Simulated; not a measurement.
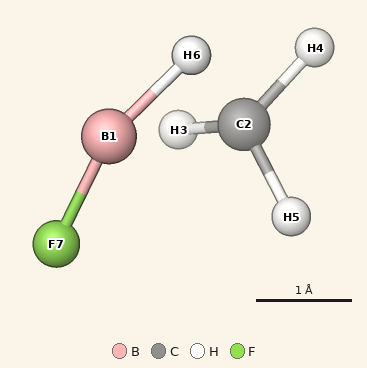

Figure 1. The structure as given in the input (ball-and-stick view, seen at a tilt; atoms are numbered from 1 in the order of the input). Bond lengths as drawn: B–F 1.31 Å, B–H 1.24 Å and C–H 1.11 Å.

# Molecular dynamics, with input and output: CH4BF (part 1 of 5)

System: CH4BF.
Method: RKS PBE/def2-SVP.

It belongs to a series of runs on one base structure; here: dynamics from the highest image of the converged band. Figures and captions count atoms from 1; the log counts them from 0 in places.

### Input file
```yaml
crystal:
  periodic: [false, false, false]
  atoms:
    - { symbol: B, position_ang: [0.243625, -0.051959, -0.448806] }
    - { symbol: C, position_ang: [0.949282, -0.035583, 1.475551] }
    - { symbol: H, position_ang: [0.12212, -0.61576, 1.930605] }
    - { symbol: H, position_ang: [1.93375, -0.406178, 1.821426] }
    - { symbol: H, position_ang: [0.847092, 1.053352, 1.653279] }
    - { symbol: H, position_ang: [1.317795, -0.435883, 0.033816] }
    - { symbol: F, position_ang: [-0.927764, 0.492009, -0.235573] }
basis:
  gaussian: { orbitals: def2-SVP }
hamiltonian:
  xc: pbe
md:
  timestep: 0.5
  n_steps: 200
  ensemble: nve
  temperature: 100.0
  initial_velocities: maxwell_boltzmann
  seed: 9261
```

Run as:
```bash
dft run input.yaml --threads 1 --pin off --max-ram 2048MiB --backend cpu --events-out ev --progress --plain --runs-dir out
```

### Output
```
Engine: dft, aarch64-unknown-linux-gnu
Functional definition: PBE
  parameter kappa = 0.804
  parameter beta = 0.06672455060314922
  exchange = pbe_x(kappa = kappa, mu = beta*pi^2/3)
  correlation = pbe_c(beta = beta)
692 factors; their error is unknown
mean field evaluation 1: about -4475.1932 eV, gradient 5.7e1 eV
mean field evaluation 2: about -4450.8339 eV, gradient 9.4e1 eV
mean field evaluation 4: about -4483.2806 eV, gradient 1.4e1 eV
mean field evaluation 8: about -4483.8350 eV, gradient 2.5e-1 eV
mean field evaluation 16: about -4483.8066 eV, gradient 8.3e-5 eV
mean field -4483.80655460 eV, -164.7768516485 hartree, gradient 5.7e-6 eV, S^2 0.000000; 0 other end points of the search recorded, 0 dependent functions left out
the calculation of the forces begins
reference -4483.80658358 eV, -164.7768527134 hartree; 12, 12 occupied and 50, 50 virtual orbitals, 692 factors
md step     0: t =     0.00 fs  T =   100.0 K  F+E_penalty+E_count = -4483.80655460 eV  E_kin = 0.064630 eV  conserved = -4483.74192461 eV  (26 SCF iters)
these checks for a lower state are left out or cut short: starts, cluster_reference, orbital_swaps, neighbouring_geometries, increment
692 factors; their error is unknown
mean field -4483.80475281 eV, -164.7767854336 hartree, gradient 1.4e-5 eV, S^2 0.000000; 0 other end points of the search recorded, 0 dependent functions left out
the calculation of the forces begins
reference -4483.80478176 eV, -164.7767864976 hartree; 12, 12 occupied and 50, 50 virtual orbitals, 692 factors
md step     1: t =     0.50 fs  T =    97.3 K  F+E_penalty+E_count = -4483.80475281 eV  E_kin = 0.062855 eV  conserved = -4483.74189760 eV  (30 SCF iters)
[... from here on the SCF iterations and repeated set-up lines of each step are left out, up to the last step ...]
md step     2: t =     1.00 fs  T =    89.8 K  F+E_penalty+E_count = -4483.79986197 eV  E_kin = 0.058064 eV  conserved = -4483.74179796 eV  (30 SCF iters)
md step     3: t =     1.50 fs  T =    80.2 K  F+E_penalty+E_count = -4483.79348270 eV  E_kin = 0.051831 eV  conserved = -4483.74165171 eV  (30 SCF iters)
md step     4: t =     2.00 fs  T =    71.8 K  F+E_penalty+E_count = -4483.78792290 eV  E_kin = 0.046418 eV  conserved = -4483.74150504 eV  (30 SCF iters)
md step     5: t =     2.50 fs  T =    68.2 K  F+E_penalty+E_count = -4483.78547930 eV  E_kin = 0.044072 eV  conserved = -4483.74140696 eV  (30 SCF iters)
md step     6: t =     3.00 fs  T =    71.6 K  F+E_penalty+E_count = -4483.78768560 eV  E_kin = 0.046298 eV  conserved = -4483.74138729 eV  (30 SCF iters)
md step     7: t =     3.50 fs  T =    82.6 K  F+E_penalty+E_count = -4483.79485851 eV  E_kin = 0.053416 eV  conserved = -4483.74144230 eV  (30 SCF iters)
md step     8: t =     4.00 fs  T =   100.0 K  F+E_penalty+E_count = -4483.80615277 eV  E_kin = 0.064615 eV  conserved = -4483.74153778 eV  (30 SCF iters)
md step     9: t =     4.50 fs  T =   121.4 K  F+E_penalty+E_count = -4483.82008621 eV  E_kin = 0.078461 eV  conserved = -4483.74162551 eV  (29 SCF iters)
md step    10: t =     5.00 fs  T =   144.9 K  F+E_penalty+E_count = -4483.83528639 eV  E_kin = 0.093623 eV  conserved = -4483.74166317 eV  (30 SCF iters)
md step    11: t =     5.50 fs  T =   169.5 K  F+E_penalty+E_count = -4483.85115755 eV  E_kin = 0.109530 eV  conserved = -4483.74162709 eV  (30 SCF iters)
md step    12: t =     6.00 fs  T =   196.1 K  F+E_penalty+E_count = -4483.86826718 eV  E_kin = 0.126753 eV  conserved = -4483.74151463 eV  (29 SCF iters)
md step    13: t =     6.50 fs  T =   227.6 K  F+E_penalty+E_count = -4483.88840671 eV  E_kin = 0.147068 eV  conserved = -4483.74133918 eV  (29 SCF iters)
md step    14: t =     7.00 fs  T =   268.1 K  F+E_penalty+E_count = -4483.91439630 eV  E_kin = 0.173274 eV  conserved = -4483.74112256 eV  (29 SCF iters)
md step    15: t =     7.50 fs  T =   323.2 K  F+E_penalty+E_count = -4483.94975133 eV  E_kin = 0.208863 eV  conserved = -4483.74088817 eV  (29 SCF iters)
md step    16: t =     8.00 fs  T =   398.7 K  F+E_penalty+E_count = -4483.99832105 eV  E_kin = 0.257665 eV  conserved = -4483.74065594 eV  (29 SCF iters)
md step    17: t =     8.50 fs  T =   500.6 K  F+E_penalty+E_count = -4484.06398061 eV  E_kin = 0.323540 eV  conserved = -4483.74044045 eV  (27 SCF iters)
md step    18: t =     9.00 fs  T =   634.6 K  F+E_penalty+E_count = -4484.15041749 eV  E_kin = 0.410167 eV  conserved = -4483.74025019 eV  (29 SCF iters)
md step    19: t =     9.50 fs  T =   806.0 K  F+E_penalty+E_count = -4484.26102066 eV  E_kin = 0.520931 eV  conserved = -4483.74009010 eV  (28 SCF iters)
md step    20: t =    10.00 fs  T =  1019.5 K  F+E_penalty+E_count = -4484.39884027 eV  E_kin = 0.658874 eV  conserved = -4483.73996619 eV  (28 SCF iters)
md step    21: t =    10.50 fs  T =  1279.0 K  F+E_penalty+E_count = -4484.56654364 eV  E_kin = 0.826649 eV  conserved = -4483.73989429 eV  (28 SCF iters)
md step    22: t =    11.00 fs  T =  1588.0 K  F+E_penalty+E_count = -4484.76623695 eV  E_kin = 1.026325 eV  conserved = -4483.73991180 eV  (28 SCF iters)
md step    23: t =    11.50 fs  T =  1947.8 K  F+E_penalty+E_count = -4484.99897913 eV  E_kin = 1.258891 eV  conserved = -4483.74008791 eV  (28 SCF iters)
md step    24: t =    12.00 fs  T =  2357.0 K  F+E_penalty+E_count = -4485.26384374 eV  E_kin = 1.523324 eV  conserved = -4483.74052019 eV  (28 SCF iters)
md step    25: t =    12.50 fs  T =  2808.7 K  F+E_penalty+E_count = -4485.55657355 eV  E_kin = 1.815268 eV  conserved = -4483.74130532 eV  (28 SCF iters)
md step    26: t =    13.00 fs  T =  3289.1 K  F+E_penalty+E_count = -4485.86824397 eV  E_kin = 2.125767 eV  conserved = -4483.74247738 eV  (28 SCF iters)
md step    27: t =    13.50 fs  T =  3776.5 K  F+E_penalty+E_count = -4486.18472905 eV  E_kin = 2.440773 eV  conserved = -4483.74395650 eV  (28 SCF iters)
md step    28: t =    14.00 fs  T =  4242.8 K  F+E_penalty+E_count = -4486.48769147 eV  E_kin = 2.742152 eV  conserved = -4483.74553905 eV  (27 SCF iters)
md step    29: t =    14.50 fs  T =  4657.7 K  F+E_penalty+E_count = -4486.75721427 eV  E_kin = 3.010249 eV  conserved = -4483.74696485 eV  (27 SCF iters)
md step    30: t =    15.00 fs  T =  4993.4 K  F+E_penalty+E_count = -4486.97523989 eV  E_kin = 3.227223 eV  conserved = -4483.74801660 eV  (26 SCF iters)
md step    31: t =    15.50 fs  T =  5229.7 K  F+E_penalty+E_count = -4487.12852065 eV  E_kin = 3.379936 eV  conserved = -4483.74858485 eV  (26 SCF iters)
md step    32: t =    16.00 fs  T =  5355.8 K  F+E_penalty+E_count = -4487.21015748 eV  E_kin = 3.461477 eV  conserved = -4483.74868057 eV  (27 SCF iters)
md step    33: t =    16.50 fs  T =  5370.8 K  F+E_penalty+E_count = -4487.21955869 eV  E_kin = 3.471164 eV  conserved = -4483.74839446 eV  (27 SCF iters)
md step    34: t =    17.00 fs  T =  5281.5 K  F+E_penalty+E_count = -4487.16129299 eV  E_kin = 3.413441 eV  conserved = -4483.74785203 eV  (28 SCF iters)
md step    35: t =    17.50 fs  T =  5100.2 K  F+E_penalty+E_count = -4487.04345650 eV  E_kin = 3.296286 eV  conserved = -4483.74717041 eV  (26 SCF iters)
md step    36: t =    18.00 fs  T =  4842.4 K  F+E_penalty+E_count = -4486.87611025 eV  E_kin = 3.129669 eV  conserved = -4483.74644144 eV  (28 SCF iters)
md step    37: t =    18.50 fs  T =  4524.7 K  F+E_penalty+E_count = -4486.67005901 eV  E_kin = 2.924335 eV  conserved = -4483.74572428 eV  (25 SCF iters)
md step    38: t =    19.00 fs  T =  4163.8 K  F+E_penalty+E_count = -4486.43609237 eV  E_kin = 2.691058 eV  conserved = -4483.74503438 eV  (29 SCF iters)
md step    39: t =    19.50 fs  T =  3775.9 K  F+E_penalty+E_count = -4486.18475036 eV  E_kin = 2.440384 eV  conserved = -4483.74436595 eV  (29 SCF iters)
md step    40: t =    20.00 fs  T =  3377.2 K  F+E_penalty+E_count = -4485.92639180 eV  E_kin = 2.182685 eV  conserved = -4483.74370707 eV  (30 SCF iters)
md step    41: t =    20.50 fs  T =  2983.6 K  F+E_penalty+E_count = -4485.67135334 eV  E_kin = 1.928306 eV  conserved = -4483.74304698 eV  (29 SCF iters)
md step    42: t =    21.00 fs  T =  2611.3 K  F+E_penalty+E_count = -4485.43007544 eV  E_kin = 1.687690 eV  conserved = -4483.74238500 eV  (28 SCF iters)
md step    43: t =    21.50 fs  T =  2276.5 K  F+E_penalty+E_count = -4485.21306989 eV  E_kin = 1.471330 eV  conserved = -4483.74173944 eV  (29 SCF iters)
md step    44: t =    22.00 fs  T =  1995.2 K  F+E_penalty+E_count = -4485.03062423 eV  E_kin = 1.289477 eV  conserved = -4483.74114695 eV  (29 SCF iters)
md step    45: t =    22.50 fs  T =  1781.8 K  F+E_penalty+E_count = -4484.89223675 eV  E_kin = 1.151578 eV  conserved = -4483.74065919 eV  (29 SCF iters)
md step    46: t =    23.00 fs  T =  1648.6 K  F+E_penalty+E_count = -4484.80582205 eV  E_kin = 1.065481 eV  conserved = -4483.74034103 eV  (29 SCF iters)
md step    47: t =    23.50 fs  T =  1603.7 K  F+E_penalty+E_count = -4484.77672064 eV  E_kin = 1.036455 eV  conserved = -4483.74026589 eV  (29 SCF iters)
md step    48: t =    24.00 fs  T =  1649.5 K  F+E_penalty+E_count = -4484.80658293 eV  E_kin = 1.066076 eV  conserved = -4483.74050644 eV  (29 SCF iters)
md step    49: t =    24.50 fs  T =  1781.2 K  F+E_penalty+E_count = -4484.89229866 eV  E_kin = 1.151183 eV  conserved = -4483.74111570 eV  (29 SCF iters)
md step    50: t =    25.00 fs  T =  1985.4 K  F+E_penalty+E_count = -4485.02527252 eV  E_kin = 1.283163 eV  conserved = -4483.74210935 eV  (30 SCF iters)
md step    51: t =    25.50 fs  T =  2240.2 K  F+E_penalty+E_count = -4485.19133202 eV  E_kin = 1.447864 eV  conserved = -4483.74346799 eV  (28 SCF iters)
md step    52: t =    26.00 fs  T =  2516.0 K  F+E_penalty+E_count = -4485.37127141 eV  E_kin = 1.626104 eV  conserved = -4483.74516771 eV  (29 SCF iters)
md step    53: t =    26.50 fs  T =  2776.5 K  F+E_penalty+E_count = -4485.54163995 eV  E_kin = 1.794425 eV  conserved = -4483.74721454 eV  (29 SCF iters)
md step    54: t =    27.00 fs  T =  2979.8 K  F+E_penalty+E_count = -4485.67543735 eV  E_kin = 1.925838 eV  conserved = -4483.74959886 eV  (27 SCF iters)
md step    55: t =    27.50 fs  T =  3081.5 K  F+E_penalty+E_count = -4485.74360953 eV  E_kin = 1.991575 eV  conserved = -4483.75203420 eV  (26 SCF iters)
md step    56: t =    28.00 fs  T =  3045.0 K  F+E_penalty+E_count = -4485.72133705 eV  E_kin = 1.967971 eV  conserved = -4483.75336594 eV  (27 SCF iters)
md step    57: t =    28.50 fs  T =  2872.1 K  F+E_penalty+E_count = -4485.60721402 eV  E_kin = 1.856269 eV  conserved = -4483.75094527 eV  (27 SCF iters)
md step    58: t =    29.00 fs  T =  2658.6 K  F+E_penalty+E_count = -4485.46036396 eV  E_kin = 1.718227 eV  conserved = -4483.74213650 eV  (27 SCF iters)
md step    59: t =    29.50 fs  T =  2623.0 K  F+E_penalty+E_count = -4485.42627193 eV  E_kin = 1.695234 eV  conserved = -4483.73103794 eV  (27 SCF iters)
md step    60: t =    30.00 fs  T =  2989.1 K  F+E_penalty+E_count = -4485.66301526 eV  E_kin = 1.931885 eV  conserved = -4483.73113021 eV  (26 SCF iters)
md step    61: t =    30.50 fs  T =  3740.3 K  F+E_penalty+E_count = -4486.16350391 eV  E_kin = 2.417340 eV  conserved = -4483.74616374 eV  (25 SCF iters)
md step    62: t =    31.00 fs  T =  4572.7 K  F+E_penalty+E_count = -4486.71629553 eV  E_kin = 2.955317 eV  conserved = -4483.76097810 eV  (25 SCF iters)
md step    63: t =    31.50 fs  T =  5160.6 K  F+E_penalty+E_count = -4487.10006499 eV  E_kin = 3.335276 eV  conserved = -4483.76478943 eV  (27 SCF iters)
md step    64: t =    32.00 fs  T =  5376.8 K  F+E_penalty+E_count = -4487.23534288 eV  E_kin = 3.475023 eV  conserved = -4483.76032037 eV  (28 SCF iters)
md step    65: t =    32.50 fs  T =  5274.5 K  F+E_penalty+E_count = -4487.16258131 eV  E_kin = 3.408908 eV  conserved = -4483.75367304 eV  (28 SCF iters)
md step    66: t =    33.00 fs  T =  4972.7 K  F+E_penalty+E_count = -4486.96200914 eV  E_kin = 3.213827 eV  conserved = -4483.74818234 eV  (28 SCF iters)
md step    67: t =    33.50 fs  T =  4579.1 K  F+E_penalty+E_count = -4486.70407389 eV  E_kin = 2.959473 eV  conserved = -4483.74460099 eV  (27 SCF iters)
md step    68: t =    34.00 fs  T =  4166.8 K  F+E_penalty+E_count = -4486.43556922 eV  E_kin = 2.692977 eV  conserved = -4483.74259228 eV  (29 SCF iters)
md step    69: t =    34.50 fs  T =  3776.7 K  F+E_penalty+E_count = -4486.18252275 eV  E_kin = 2.440908 eV  conserved = -4483.74161459 eV  (30 SCF iters)
md step    70: t =    35.00 fs  T =  3428.3 K  F+E_penalty+E_count = -4485.95693647 eV  E_kin = 2.215683 eV  conserved = -4483.74125300 eV  (30 SCF iters)
md step    71: t =    35.50 fs  T =  3127.0 K  F+E_penalty+E_count = -4485.76225989 eV  E_kin = 2.020998 eV  conserved = -4483.74126202 eV  (29 SCF iters)
md step    72: t =    36.00 fs  T =  2870.5 K  F+E_penalty+E_count = -4485.59669762 eV  E_kin = 1.855196 eV  conserved = -4483.74150191 eV  (29 SCF iters)
md step    73: t =    36.50 fs  T =  2650.9 K  F+E_penalty+E_count = -4485.45514238 eV  E_kin = 1.713279 eV  conserved = -4483.74186376 eV  (29 SCF iters)
md step    74: t =    37.00 fs  T =  2457.9 K  F+E_penalty+E_count = -4485.33075911 eV  E_kin = 1.588525 eV  conserved = -4483.74223438 eV  (26 SCF iters)
md step    75: t =    37.50 fs  T =  2280.9 K  F+E_penalty+E_count = -4485.21668486 eV  E_kin = 1.474177 eV  conserved = -4483.74250763 eV  (29 SCF iters)
md step    76: t =    38.00 fs  T =  2112.1 K  F+E_penalty+E_count = -4485.10765663 eV  E_kin = 1.365044 eV  conserved = -4483.74261230 eV  (29 SCF iters)
md step    77: t =    38.50 fs  T =  1947.4 K  F+E_penalty+E_count = -4485.00112724 eV  E_kin = 1.258598 eV  conserved = -4483.74252877 eV  (29 SCF iters)
md step    78: t =    39.00 fs  T =  1787.6 K  F+E_penalty+E_count = -4484.89758936 eV  E_kin = 1.155302 eV  conserved = -4483.74228746 eV  (31 SCF iters)
md step    79: t =    39.50 fs  T =  1637.3 K  F+E_penalty+E_count = -4484.80014250 eV  E_kin = 1.058196 eV  conserved = -4483.74194669 eV  (30 SCF iters)
md step    80: t =    40.00 fs  T =  1504.0 K  F+E_penalty+E_count = -4484.71360587 eV  E_kin = 0.972036 eV  conserved = -4483.74156956 eV  (31 SCF iters)
md step    81: t =    40.50 fs  T =  1396.1 K  F+E_penalty+E_count = -4484.64353257 eV  E_kin = 0.902327 eV  conserved = -4483.74120593 eV  (30 SCF iters)
md step    82: t =    41.00 fs  T =  1322.1 K  F+E_penalty+E_count = -4484.59538473 eV  E_kin = 0.854494 eV  conserved = -4483.74089036 eV  (29 SCF iters)
md step    83: t =    41.50 fs  T =  1289.4 K  F+E_penalty+E_count = -4484.57395982 eV  E_kin = 0.833319 eV  conserved = -4483.74064076 eV  (31 SCF iters)
md step    84: t =    42.00 fs  T =  1303.7 K  F+E_penalty+E_count = -4484.58307676 eV  E_kin = 0.842613 eV  conserved = -4483.74046402 eV  (29 SCF iters)
md step    85: t =    42.50 fs  T =  1369.5 K  F+E_penalty+E_count = -4484.62546495 eV  E_kin = 0.885106 eV  conserved = -4483.74035870 eV  (29 SCF iters)
md step    86: t =    43.00 fs  T =  1489.2 K  F+E_penalty+E_count = -4484.70280061 eV  E_kin = 0.962481 eV  conserved = -4483.74031996 eV  (29 SCF iters)
md step    87: t =    43.50 fs  T =  1664.1 K  F+E_penalty+E_count = -4484.81582352 eV  E_kin = 1.075478 eV  conserved = -4483.74034591 eV  (29 SCF iters)
md step    88: t =    44.00 fs  T =  1893.8 K  F+E_penalty+E_count = -4484.96443599 eV  E_kin = 1.223983 eV  conserved = -4483.74045340 eV  (29 SCF iters)
md step    89: t =    44.50 fs  T =  2176.8 K  F+E_penalty+E_count = -4485.14755675 eV  E_kin = 1.406847 eV  conserved = -4483.74071011 eV  (29 SCF iters)
md step    90: t =    45.00 fs  T =  2508.1 K  F+E_penalty+E_count = -4485.36225583 eV  E_kin = 1.620958 eV  conserved = -4483.74129797 eV  (28 SCF iters)
md step    91: t =    45.50 fs  T =  2875.9 K  F+E_penalty+E_count = -4485.60128304 eV  E_kin = 1.858671 eV  conserved = -4483.74261202 eV  (29 SCF iters)
md step    92: t =    46.00 fs  T =  3252.9 K  F+E_penalty+E_count = -4485.84769972 eV  E_kin = 2.102329 eV  conserved = -4483.74537073 eV  (25 SCF iters)
md step    93: t =    46.50 fs  T =  3581.7 K  F+E_penalty+E_count = -4486.06544015 eV  E_kin = 2.314848 eV  conserved = -4483.75059176 eV  (27 SCF iters)
md step    94: t =    47.00 fs  T =  3757.1 K  F+E_penalty+E_count = -4486.18716842 eV  E_kin = 2.428185 eV  conserved = -4483.75898312 eV  (27 SCF iters)
md step    95: t =    47.50 fs  T =  3623.2 K  F+E_penalty+E_count = -4486.11041644 eV  E_kin = 2.341678 eV  conserved = -4483.76873877 eV  (27 SCF iters)
md step    96: t =    48.00 fs  T =  3038.6 K  F+E_penalty+E_count = -4485.73532025 eV  E_kin = 1.963839 eV  conserved = -4483.77148099 eV  (27 SCF iters)
md step    97: t =    48.50 fs  T =  2076.8 K  F+E_penalty+E_count = -4485.09498146 eV  E_kin = 1.342241 eV  conserved = -4483.75274067 eV  (27 SCF iters)
md step    98: t =    49.00 fs  T =  1264.1 K  F+E_penalty+E_count = -4484.53441331 eV  E_kin = 0.816976 eV  conserved = -4483.71743716 eV  (27 SCF iters)
md step    99: t =    49.50 fs  T =  1325.9 K  F+E_penalty+E_count = -4484.56981951 eV  E_kin = 0.856911 eV  conserved = -4483.71290879 eV  (27 SCF iters)
md step   100: t =    50.00 fs  T =  2340.1 K  F+E_penalty+E_count = -4485.26065181 eV  E_kin = 1.512436 eV  conserved = -4483.74821561 eV  (27 SCF iters)
md step   101: t =    50.50 fs  T =  3604.3 K  F+E_penalty+E_count = -4486.10316528 eV  E_kin = 2.329439 eV  conserved = -4483.77372676 eV  (27 SCF iters)
md step   102: t =    51.00 fs  T =  4475.6 K  F+E_penalty+E_count = -4486.66676771 eV  E_kin = 2.892550 eV  conserved = -4483.77421728 eV  (27 SCF iters)
md step   103: t =    51.50 fs  T =  4802.4 K  F+E_penalty+E_count = -4486.86768309 eV  E_kin = 3.103784 eV  conserved = -4483.76389911 eV  (27 SCF iters)
md step   104: t =    52.00 fs  T =  4726.2 K  F+E_penalty+E_count = -4486.80822355 eV  E_kin = 3.054533 eV  conserved = -4483.75369025 eV  (27 SCF iters)
md step   105: t =    52.50 fs  T =  4437.1 K  F+E_penalty+E_count = -4486.61449090 eV  E_kin = 2.867704 eV  conserved = -4483.74678646 eV  (27 SCF iters)
md step   106: t =    53.00 fs  T =  4076.7 K  F+E_penalty+E_count = -4486.37767127 eV  E_kin = 2.634790 eV  conserved = -4483.74288163 eV  (28 SCF iters)
md step   107: t =    53.50 fs  T =  3728.6 K  F+E_penalty+E_count = -4486.15075725 eV  E_kin = 2.409764 eV  conserved = -4483.74099306 eV  (29 SCF iters)
md step   108: t =    54.00 fs  T =  3433.5 K  F+E_penalty+E_count = -4485.95943653 eV  E_kin = 2.219101 eV  conserved = -4483.74033523 eV  (29 SCF iters)
md step   109: t =    54.50 fs  T =  3205.6 K  F+E_penalty+E_count = -4485.81221262 eV  E_kin = 2.071809 eV  conserved = -4483.74040316 eV  (29 SCF iters)
md step   110: t =    55.00 fs  T =  3042.6 K  F+E_penalty+E_count = -4485.70732133 eV  E_kin = 1.966443 eV  conserved = -4483.74087866 eV  (29 SCF iters)
md step   111: t =    55.50 fs  T =  2933.1 K  F+E_penalty+E_count = -4485.63724856 eV  E_kin = 1.895694 eV  conserved = -4483.74155461 eV  (25 SCF iters)
md step   112: t =    56.00 fs  T =  2861.6 K  F+E_penalty+E_count = -4485.59175177 eV  E_kin = 1.849453 eV  conserved = -4483.74229885 eV  (30 SCF iters)
md step   113: t =    56.50 fs  T =  2811.1 K  F+E_penalty+E_count = -4485.55987356 eV  E_kin = 1.816842 eV  conserved = -4483.74303180 eV  (29 SCF iters)
md step   114: t =    57.00 fs  T =  2765.7 K  F+E_penalty+E_count = -4485.53119201 eV  E_kin = 1.787474 eV  conserved = -4483.74371756 eV  (29 SCF iters)
md step   115: t =    57.50 fs  T =  2710.9 K  F+E_penalty+E_count = -4485.49640701 eV  E_kin = 1.752051 eV  conserved = -4483.74435590 eV  (30 SCF iters)
md step   116: t =    58.00 fs  T =  2634.3 K  F+E_penalty+E_count = -4485.44746004 eV  E_kin = 1.702526 eV  conserved = -4483.74493386 eV  (28 SCF iters)
```

The PBE/def2-SVP dynamics run behind this (7 atoms in its input) needed 3.6 min of wall time on one thread of Arm Neoverse V1, with a peak memory of 0.097 GiB. The host was shared, and the program was a development build.
